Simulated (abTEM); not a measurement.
# Rocking curve of the 200 reflection of K₂S

K₂S in the cubic space group Fm3̄m; a = 7.454 Å. A beam of 200 keV electrons is tilted in steps through the Bragg condition of 200 (1.0 on the axis, a tilt of 3.37 mrad), in a multislice simulation (abTEM) with the atoms at rest. It is also turned 37 mrad off the zone axis [001], so that at the Bragg condition 75 % or more of the intensity stays in the row of reflections through the direct beam and 200.

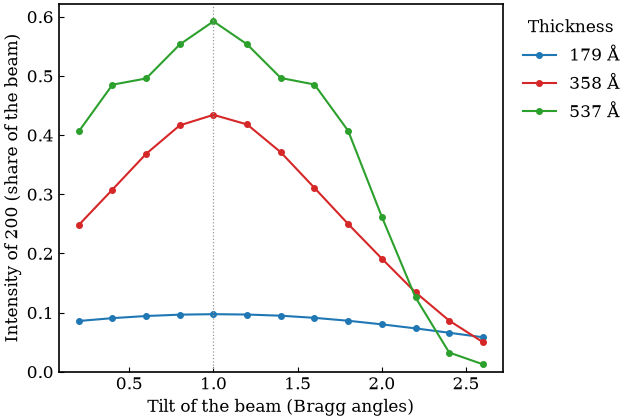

Behind 179 Å the curve is a single broad hump of 9.7 %. Behind 537 Å the highest value shown is 59 %, at the Bragg condition.

The run (abTEM, rocking curves, K2S) took 98 s on 1 thread of Arm Neoverse N1, shared host.
